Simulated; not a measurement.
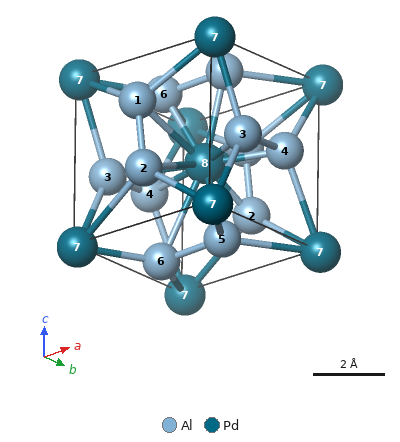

The input geometry (ball-and-stick view of the cell of the calculation, set on other vectors, seen at an oblique angle; atoms are numbered from 1 in the order of the input).

**Al$_{3}$Pd: geometry relaxation (part 1 of 2)**

Al$_{3}$Pd (8 atoms in the cell), computed with DFT PBE, scalar-relativistic, plane waves, PAW, no spin polarisation.

The structure was made by swapping elements on the sites of another compound; it need not be a known phase. It belongs to a series of runs on one base structure; here: A15 type (Pm-3n, No. 223); cell x1, atoms moved at random (sigma 0.15 Å) and cell strained at random (1.5 %), then relaxed without symmetry. Figures and captions count atoms from 1; the log counts them from 0 in places.

## Input
```yaml
crystal:
  lattice:
    - [4.8924997325, 0.0310309573, -0.0489786402]
    - [0.0310309573, 4.842761551, -0.0879915115]
    - [-0.0489786402, -0.0879915115, 5.0851313167]
  atoms:
    - { symbol: Al, position: [-0.0373511087, 0.4882164057, 0.2756390807] }
    - { symbol: Al, position: [-0.0400620503, 0.5431487744, 0.6923817345] }
    - { symbol: Al, position: [0.2775086623, 0.0205385687, 0.5212397057] }
    - { symbol: Al, position: [0.7235607205, -0.0252344829, 0.4826160843] }
    - { symbol: Al, position: [0.5096115316, 0.6910591602, -0.0022671041] }
    - { symbol: Al, position: [0.4792196384, 0.265520513, 0.0331318719] }
    - { symbol: Pd, position: [0.0244066293, 0.0062564068, 0.0113493816] }
    - { symbol: Pd, position: [0.563105977, 0.5104946541, 0.4859092454] }
basis:
  ecutwfc: 420
kpoints:
  mp_grid: { grid: [6, 6, 6] }
hamiltonian:
  xc: pbe
scf:
  occupations: { method: gaussian, width: 0.1 }
output:
  forces: true
  stress: true
  eigenvalues: true
relax:
  adjacent_minimum: "off"
  f_tol: 0.015
  max_steps: 120
  cell: { stress_tol: 0.15 }
```

Launched with:
```bash
dft run input.yaml --threads 1 --pin off --max-ram 2560MiB --backend cpu --events-out ev --progress --plain --runs-dir out
```

## Log
```
Engine: dft, aarch64-unknown-linux-gnu
Pseudopotentials: kind: paw
Pseudopotential: Al, paw, valence charge 3, recommended cutoff 420 eV (normal), Al.paw
Pseudopotential: Pd, paw, valence charge 18, recommended cutoff 420 eV (normal), Pd.paw
Functional definition: PBE
  parameter kappa = 0.804
  parameter beta = 0.06672455060314922
  exchange = pbe_x(kappa = kappa, mu = beta*pi^2/3)
  correlation = pbe_c(beta = beta)
Crystal: 8 atoms, lattice volume = 120.429 Å³
Basis set: ecut = 420 eV, 2347 PW (Γ), exchange–correlation on 72×72×72 points (8 copies of the dense FFT grid, shifted against one another)
Bands: 35, of which v1, the nominal top of the filled ones, is band 27 counted from 1 (26 counted from 0)
Symmetry: 1 space group operations
Space group: P1 (ITA 1), of the structure as read, at distance tolerance 4.9e-5 Å
k-points: 112 of 216 (time reversal used)
Non-local potential: Al, projectors of the file, l = 0: 2, l = 1: 2, l = 2: 1
Non-local potential: Pd, projectors of the file, l = 0: 2, l = 1: 2, l = 2: 2, l = 3: 1
PAW form: soft (Blöchl's): semilocal exchange-correlation on the pseudo side does not see the compensation charge
PAW one-centre angular grid: Al, 110 points (default); XC on 64 Gauss nodes
PAW one-centre angular grid: Pd, 590 points (default); XC on 64 Gauss nodes
Initial density: superposition of atomic densities (neutral atoms: chi_scale 0, normalization atom), corrected by the library's trained network
Initial wavefunctions: pseudopotential atomic-orbital guess
Functional: x = pbe(κ = 0.804, μ = 0.2195149727645171), c = pbe(β = 0.06672455060314922)
SCF iter   1: F=—  HF=-17169.702133 eV  |F-HF|=—  |Δ(HF+E_count)|=         —  Δρ=5.83e-3  dr2=5.86e-2  ethr=1.77e-3  ⟨swp⟩=7.5  Hψ=19223  notcnv=0  defer=4
preconditioner: auto → Kerker (q_TF=auto, 2.387 Å⁻¹)  [metal: Δε(μ)=0.020 eV  Ē_g=7.237 eV  σ=0.100 eV  W_gap=0.11  n_scr=26 (ndim 8)  ℏωp=20.9 eV  f_vac=0.000  D(μ)=2.20/eV (n_scr^D=14)]
SCF iter   2: F=—  HF=-17169.696250 eV  |F-HF|=—  |Δ(HF+E_count)|=   5.88e-3  Δρ=2.38e-3  dr2=1.01e-2  ethr=1.09e-4  ⟨swp⟩=1.0  Hψ=4817  notcnv=0  defer=4
SCF iter   3: F=—  HF=-17169.694828 eV  |F-HF|=—  |Δ(HF+E_count)|=   1.42e-3  Δρ=7.91e-4  dr2=1.43e-3  ethr=1.86e-5  ⟨swp⟩=1.1  Hψ=3684  notcnv=0  defer=4
SCF iter   4: F=—  HF=-17169.694558 eV  |F-HF|=—  |Δ(HF+E_count)|=   2.70e-4  Δρ=1.68e-4  dr2=3.31e-5  ethr=2.64e-6  ⟨swp⟩=2.3  Hψ=5080  notcnv=0  defer=4
SCF iter   5: F=—  HF=-17169.694580 eV  |F-HF|=—  |Δ(HF+E_count)|=   2.23e-5  Δρ=4.95e-5  dr2=2.80e-6  ethr=6.12e-8  ⟨swp⟩=2.3  Hψ=5943  notcnv=0  defer=4
SCF iter   6: F=—  HF=-17169.694579 eV  |F-HF|=—  |Δ(HF+E_count)|=   5.76e-7  Δρ=1.48e-5  dr2=4.53e-7  ethr=5.19e-9  ⟨swp⟩=2.0  Hψ=6416  notcnv=0  defer=4
SCF iter   7: F=-17169.694579 eV  HF=-17169.694579 eV  |F-HF|=9.73e-9  |Δ(HF+E_count)|=   6.10e-8  Δρ=2.66e-6  dr2=1.52e-8  ethr=1.85e-10  ⟨swp⟩=8.6  Hψ=15833  notcnv=0
SCF 1 converged in 7 iterations: F = -17169.694579 eV  dr2 = 1.52e-8
  greatest PAW one-centre occupation: 0.999 electrons in one spin orbital (limit 2), on the Pd atom at site 7 (counted from 0), in its partial waves of l = 0
relax step   1: F+E_penalty+E_count = -17169.69457932 eV  Δ(F+E_penalty+E_count) = +0.000e0 eV  max|allowed force component| = 7.218e0 eV/Å  Δτ_max = 0.0000 Å  P = +19.602 GPa  Ω = 120.429 Å³  (7 SCF iters, dr2 threshold 1.00e-7 eV, accepted)
Crystal: 8 atoms, lattice volume = 120.608 Å³
Basis set: ecut = 420 eV, 2371 PW (Γ), exchange–correlation on 72×72×72 points (8 copies of the dense FFT grid, shifted against one another)
Initial density: handed on by an earlier stage of this run
Initial wavefunctions: those handed on with the density
iter 1 solved again at ethr=6.60e-4 eV; its pass at ethr=3.10e-3 eV (dr2=3.56e-1 eV) is discarded
SCF iter   1: F=—  HF=-17173.163658 eV  |F-HF|=—  |Δ(HF+E_count)|=         —  Δρ=1.36e-2  dr2=3.57e-1  ethr=6.60e-4  ⟨swp⟩=1.0  Hψ=24891  notcnv=0
preconditioner: auto → Kerker (q_TF=auto, 2.386 Å⁻¹)  [metal: Δε(μ)=0.012 eV  Ē_g=7.157 eV  σ=0.100 eV  W_gap=0.07  n_scr=26 (ndim 8)  ℏωp=20.8 eV  f_vac=0.000  D(μ)=2.87/eV (n_scr^D=18)]
SCF iter   2: F=—  HF=-17173.099769 eV  |F-HF|=—  |Δ(HF+E_count)|=   6.39e-2  Δρ=7.95e-3  dr2=1.37e-1  ethr=6.60e-4  ⟨swp⟩=1.0  Hψ=3920  notcnv=0
SCF iter   3: F=—  HF=-17173.064435 eV  |F-HF|=—  |Δ(HF+E_count)|=   3.53e-2  Δρ=1.01e-3  dr2=3.34e-3  ethr=2.53e-4  ⟨swp⟩=2.2  Hψ=6691  notcnv=0  defer=1
SCF iter   4: F=—  HF=-17173.063616 eV  |F-HF|=—  |Δ(HF+E_count)|=   8.20e-4  Δρ=3.50e-4  dr2=1.54e-4  ethr=6.19e-6  ⟨swp⟩=2.7  Hψ=6311  notcnv=0  defer=1
SCF iter   5: F=—  HF=-17173.063604 eV  |F-HF|=—  |Δ(HF+E_count)|=   1.15e-5  Δρ=1.47e-4  dr2=5.11e-5  ethr=2.85e-7  ⟨swp⟩=2.0  Hψ=6452  notcnv=0  defer=1
SCF iter   6: F=—  HF=-17173.063597 eV  |F-HF|=—  |Δ(HF+E_count)|=   7.48e-6  Δρ=4.16e-5  dr2=1.86e-6  ethr=9.47e-8  ⟨swp⟩=2.2  Hψ=5184  notcnv=0  defer=1
SCF iter   7: F=-17173.063596 eV  HF=-17173.063596 eV  |F-HF|=2.13e-7  |Δ(HF+E_count)|=   4.64e-7  Δρ=1.08e-5  dr2=2.54e-7  ethr=1.48e-9  ⟨swp⟩=6.5  Hψ=16076  notcnv=0
SCF 2 converged in 7 iterations: F = -17173.063596 eV  dr2 = 2.54e-7
relax step   2: F+E_penalty+E_count = -17173.06359602 eV  Δ(F+E_penalty+E_count) = -3.369e0 eV  max|allowed force component| = 2.666e0 eV/Å  Δτ_max = 0.1917 Å  P = +8.944 GPa  Ω = 120.608 Å³  energy of the carried Pulay correction = -7.970e-5 eV  (7 SCF iters, dr2 threshold 8.00e-7 eV, accepted)
Crystal: 8 atoms, lattice volume = 123.875 Å³
Basis set: ecut = 420 eV, 2465 PW (Γ), exchange–correlation on 72×72×72 points (8 copies of the dense FFT grid, shifted against one another)
iter 1 solved again at ethr=6.43e-4 eV; its pass at ethr=3.10e-3 eV (dr2=3.47e-1 eV) is discarded
SCF iter   1: F=—  HF=-17173.970894 eV  |F-HF|=—  |Δ(HF+E_count)|=         —  Δρ=1.77e-2  dr2=3.48e-1  ethr=6.43e-4  ⟨swp⟩=1.1  Hψ=24848  notcnv=0
preconditioner: auto → Kerker (q_TF=auto, 2.376 Å⁻¹)  [metal: Δε(μ)=0.003 eV  Ē_g=6.988 eV  σ=0.100 eV  W_gap=0.02  n_scr=26 (ndim 8)  ℏωp=20.6 eV  f_vac=0.000  D(μ)=3.93/eV (n_scr^D=26)]
SCF iter   2: F=—  HF=-17173.912177 eV  |F-HF|=—  |Δ(HF+E_count)|=   5.87e-2  Δρ=9.95e-3  dr2=1.07e-1  ethr=6.43e-4  ⟨swp⟩=1.0  Hψ=3921  notcnv=0
SCF iter   3: F=—  HF=-17173.887369 eV  |F-HF|=—  |Δ(HF+E_count)|=   2.48e-2  Δρ=1.28e-3  dr2=3.26e-3  ethr=1.98e-4  ⟨swp⟩=2.2  Hψ=5617  notcnv=0
SCF iter   4: F=—  HF=-17173.886828 eV  |F-HF|=—  |Δ(HF+E_count)|=   5.41e-4  Δρ=4.23e-4  dr2=3.17e-4  ethr=6.03e-6  ⟨swp⟩=2.5  Hψ=6414  notcnv=0
SCF iter   5: F=—  HF=-17173.887023 eV  |F-HF|=—  |Δ(HF+E_count)|=   1.95e-4  Δρ=1.16e-4  dr2=2.14e-5  ethr=5.88e-7  ⟨swp⟩=2.0  Hψ=5685  notcnv=0
SCF iter   6: F=—  HF=-17173.887019 eV  |F-HF|=—  |Δ(HF+E_count)|=   4.79e-6  Δρ=3.42e-5  dr2=1.20e-6  ethr=3.96e-8  ⟨swp⟩=2.6  Hψ=6411  notcnv=0
SCF iter   7: F=-17173.887018 eV  HF=-17173.887018 eV  |F-HF|=2.30e-8  |Δ(HF+E_count)|=   2.55e-7  Δρ=5.72e-6  dr2=4.97e-8  ethr=1.48e-9  ⟨swp⟩=6.3  Hψ=14798  notcnv=0
SCF 3 converged in 7 iterations: F = -17173.887018 eV  dr2 = 4.97e-8
relax step   3: F+E_penalty+E_count = -17173.88701840 eV  Δ(F+E_penalty+E_count) = -8.234e-1 eV  max|allowed force component| = 4.332e-1 eV/Å  Δτ_max = 0.2000 Å  P = +1.724 GPa  Ω = 123.875 Å³  energy of the carried Pulay correction = -1.517e-3 eV  (7 SCF iters, dr2 threshold 8.00e-7 eV, accepted)
Crystal: 8 atoms, lattice volume = 125.414 Å³
Basis set: ecut = 420 eV, 2485 PW (Γ), exchange–correlation on 72×72×72 points (8 copies of the dense FFT grid, shifted against one another)
iter 1 solved again at ethr=8.68e-5 eV; its pass at ethr=3.10e-3 eV (dr2=4.69e-2 eV) is discarded
SCF iter   1: F=—  HF=-17173.939944 eV  |F-HF|=—  |Δ(HF+E_count)|=         —  Δρ=6.38e-3  dr2=4.65e-2  ethr=8.68e-5  ⟨swp⟩=1.1  Hψ=20456  notcnv=0
preconditioner: auto → Kerker (q_TF=auto, 2.371 Å⁻¹)  [metal: Δε(μ)=0.006 eV  Ē_g=6.888 eV  σ=0.100 eV  W_gap=0.03  n_scr=26 (ndim 8)  ℏωp=20.4 eV  f_vac=0.000  D(μ)=4.07/eV (n_scr^D=26)]
SCF iter   2: F=—  HF=-17173.931449 eV  |F-HF|=—  |Δ(HF+E_count)|=   8.50e-3  Δρ=3.46e-3  dr2=1.25e-2  ethr=8.60e-5  ⟨swp⟩=1.0  Hψ=3920  notcnv=0
SCF iter   3: F=—  HF=-17173.928346 eV  |F-HF|=—  |Δ(HF+E_count)|=   3.10e-3  Δρ=5.15e-4  dr2=5.17e-4  ethr=2.32e-5  ⟨swp⟩=2.2  Hψ=5578  notcnv=0
SCF iter   4: F=—  HF=-17173.928659 eV  |F-HF|=—  |Δ(HF+E_count)|=   3.13e-4  Δρ=1.49e-4  dr2=5.14e-5  ethr=9.58e-7  ⟨swp⟩=2.4  Hψ=5759  notcnv=0
SCF iter   5: F=—  HF=-17173.928645 eV  |F-HF|=—  |Δ(HF+E_count)|=   1.32e-5  Δρ=3.79e-5  dr2=2.37e-6  ethr=9.51e-8  ⟨swp⟩=2.0  Hψ=5702  notcnv=0
SCF iter   6: F=-17173.928645 eV  HF=-17173.928645 eV  |F-HF|=8.04e-8  |Δ(HF+E_count)|=   5.83e-7  Δρ=1.18e-5  dr2=1.31e-7  ethr=1.48e-9  ⟨swp⟩=6.6  Hψ=16390  notcnv=0
SCF 4 converged in 6 iterations: F = -17173.928645 eV  dr2 = 1.31e-7
  greatest PAW one-centre occupation: 0.999 electrons in one spin orbital (limit 2), on the Pd atom at site 6 (counted from 0), in its partial waves of l = 0
relax step   4: F+E_penalty+E_count = -17173.92864466 eV  Δ(F+E_penalty+E_count) = -4.163e-2 eV  max|allowed force component| = 4.884e-3 eV/Å  Δτ_max = 0.0735 Å  P = +0.101 GPa  Ω = 125.414 Å³  energy of the carried Pulay correction = -2.180e-3 eV  (6 SCF iters, dr2 threshold 8.00e-7 eV, accepted)
Crystal: 8 atoms, lattice volume = 125.537 Å³
Basis set: ecut = 420 eV, 2495 PW (Γ), exchange–correlation on 72×72×72 points (8 copies of the dense FFT grid, shifted against one another)
iter 1 solved again at ethr=2.95e-7 eV; its pass at ethr=3.10e-3 eV (dr2=1.59e-4 eV) is discarded
SCF iter   1: F=—  HF=-17173.928400 eV  |F-HF|=—  |Δ(HF+E_count)|=         —  Δρ=3.19e-4  dr2=1.67e-4  ethr=2.95e-7  ⟨swp⟩=2.1  Hψ=19554  notcnv=0
preconditioner: auto → Kerker (q_TF=auto, 2.370 Å⁻¹)  [metal: Δε(μ)=0.015 eV  Ē_g=6.862 eV  σ=0.100 eV  W_gap=0.09  n_scr=26 (ndim 8)  ℏωp=20.4 eV  f_vac=0.000  D(μ)=4.12/eV (n_scr^D=26)]
SCF iter   2: F=—  HF=-17173.928376 eV  |F-HF|=—  |Δ(HF+E_count)|=   2.34e-5  Δρ=1.53e-4  dr2=3.64e-5  ethr=2.95e-7  ⟨swp⟩=1.0  Hψ=3928  notcnv=0
SCF iter   3: F=—  HF=-17173.928761 eV  |F-HF|=—  |Δ(HF+E_count)|=   3.84e-4  Δρ=4.55e-5  dr2=4.09e-6  ethr=6.75e-8  ⟨swp⟩=2.0  Hψ=6004  notcnv=0
SCF iter   4: F=—  HF=-17173.928760 eV  |F-HF|=—  |Δ(HF+E_count)|=   8.37e-7  Δρ=9.29e-6  dr2=1.02e-7  ethr=7.57e-9  ⟨swp⟩=2.5  Hψ=5660  notcnv=0
iter 5 did not close the SCF: its close was put off for the readings that it lacked (scf_convergence_deferred on its scf_iter line)
SCF iter   5: F=-17173.928760 eV  HF=-17173.928760 eV  |F-HF|=8.66e-10  |Δ(HF+E_count)|=   3.01e-8  Δρ=1.54e-6  dr2=2.54e-9  ethr=1.89e-10  ⟨swp⟩=2.2  Hψ=6143  notcnv=0
SCF iter   6: F=-17173.928760 eV  HF=-17173.928760 eV  |F-HF|=2.91e-11  |Δ(HF+E_count)|=  4.73e-10  Δρ=2.45e-7  dr2=5.82e-11  ethr=4.70e-12  ⟨swp⟩=1.4  Hψ=10902  notcnv=0
SCF 5 converged in 6 iterations: F = -17173.928760 eV  dr2 = 5.82e-11
relax step   5: F+E_penalty+E_count = -17173.92875976 eV  Δ(F+E_penalty+E_count) = -1.151e-4 eV  max|allowed force component| = 6.672e-4 eV/Å  Δτ_max = 0.0050 Å  P = -0.007 GPa  Ω = 125.537 Å³  energy of the carried Pulay correction = -2.233e-3 eV  (6 SCF iters, dr2 threshold 8.22e-8 eV, accepted)
Initial wavefunctions: pseudopotential atomic-orbital guess (no wavefunctions were taken with the density)
iter 1 solved again at ethr=2.04e-7 eV; its pass at ethr=3.10e-3 eV (dr2=1.10e-4 eV) is discarded
SCF iter   1: F=—  HF=-17173.931111 eV  |F-HF|=—  |Δ(HF+E_count)|=         —  Δρ=2.02e-4  dr2=1.72e-6  ethr=2.04e-7  ⟨swp⟩=2.6  Hψ=26965  notcnv=0
preconditioner: auto → Kerker (q_TF=auto, 2.370 Å⁻¹)  [metal: Δε(μ)=0.014 eV  Ē_g=6.860 eV  σ=0.100 eV  W_gap=0.08  n_scr=26 (ndim 8)  ℏωp=20.4 eV  f_vac=0.000  D(μ)=4.12/eV (n_scr^D=26)]
SCF iter   2: F=—  HF=-17173.931580 eV  |F-HF|=—  |Δ(HF+E_count)|=   4.69e-4  Δρ=1.02e-4  dr2=4.23e-7  ethr=3.18e-9  ⟨swp⟩=2.0  Hψ=6053  notcnv=0
SCF iter   3: F=—  HF=-17173.931607 eV  |F-HF|=—  |Δ(HF+E_count)|=   2.70e-5  Δρ=4.08e-6  dr2=2.26e-9  ethr=7.84e-10  ⟨swp⟩=2.1  Hψ=6111  notcnv=0
iter 4 did not close the SCF: its close was put off for the readings that it lacked (scf_convergence_deferred on its scf_iter line)
SCF iter   4: F=-17173.931607 eV  HF=-17173.931607 eV  |F-HF|=1.46e-10  |Δ(HF+E_count)|=   3.34e-8  Δρ=6.76e-7  dr2=3.26e-10  ethr=4.18e-12  ⟨swp⟩=2.1  Hψ=6232  notcnv=0
iter 5 did not close the SCF: its close was put off for the readings that it lacked (scf_convergence_deferred on its scf_iter line)
SCF iter   5: F=-17173.931607 eV  HF=-17173.931607 eV  |F-HF|=7.28e-12  |Δ(HF+E_count)|=  2.11e-10  Δρ=9.75e-8  dr2=1.54e-11  ethr=1.00e-12  ⟨swp⟩=1.0  Hψ=3920  notcnv=0
SCF iter   6: F=-17173.931607 eV  HF=-17173.931607 eV  |F-HF|=3.64e-12  |Δ(HF+E_count)|=  7.28e-12  Δρ=2.29e-8  dr2=9.11e-13  ethr=1.00e-12  ⟨swp⟩=2.4  Hψ=10044  notcnv=0
SCF 6 converged in 6 iterations: F = -17173.931607 eV  dr2 = 9.11e-13
relax step   6: F+E_penalty+E_count = -17173.93160701 eV  Δ(F+E_penalty+E_count) = -2.847e-3 eV  max|allowed force component| = 5.499e-4 eV/Å  Δτ_max = 0.0000 Å  P = +0.010 GPa  Ω = 125.537 Å³  stress off target by 7.73e-2 GPa  SCF on the basis re-selected at this cell (its energy is not comparable with the rows above)  (6 SCF iters)
```

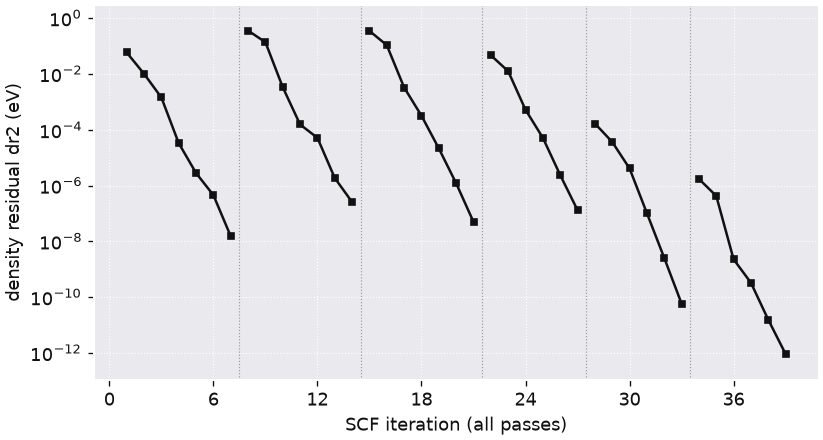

Convergence of the self-consistent field: density residual dr2 against the SCF iteration. The dotted lines part the SCF passes of the relaxation: geometry steps, rejected trials and re-solves on a re-selected basis. The 6 passes take 6 to 7 iterations each, 39 in all.

Cost: the PBE cell relaxation behind this (8 atoms in its input) needed 5.6 min on one thread of Arm Neoverse V1, with a peak memory of 0.61 GiB. The host was shared, so the time is rough. The program was a development build.
